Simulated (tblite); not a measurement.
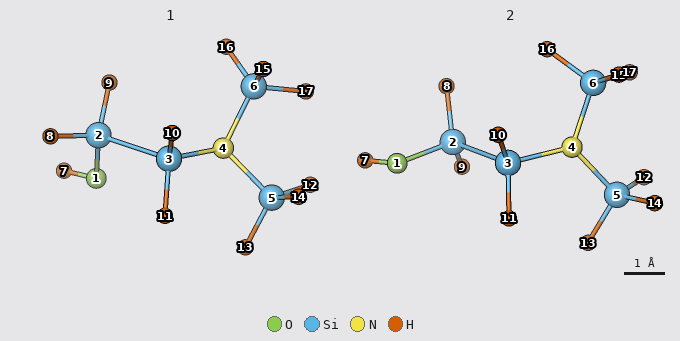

Two geometries of Si4NH11O, drawn at one scale. One is the start of a relaxation, the other its converged end. Style: ball-and-stick. Shown face on.

All numbers below come from GFN2-xTB geometry optimisation, gas phase in tblite. 

Which of the two is the end point?

Answer. Structure 2 is the relaxed one. Over 237 geometry steps the energy falls by 72.4 kJ/mol. The largest moves after the best rigid fit, 2.64 Å, are those of H8 and H9. Largest moves by element: H 2.64 Å, O 1.65 Å, Si 0.79 Å, N 0.48 Å. Near-neighbour distances that change, for instance: O1–Si2 1.742 → 1.633 Å, Si2–Si3 2.226 → 2.291 Å, N4–Si5 1.772 → 1.738 Å, Si6–H16 1.485 → 1.463 Å. Bond angles that change, for instance: Si2–O1–H7 105.9° → 122.6°, Si3–Si2–H9 106.5° → 117.9°, Si5–N4–Si6 109.2° → 118.7°. Groups turn about Si2–Si3 by about 105°.

The GFN2-xTB geometry optimisation behind this (17 atoms in its input) took 2.3 s (wall time) on one thread of Arm Neoverse V1, with a peak memory of 0.18 GiB. The host was shared with other jobs, which can slow a run.
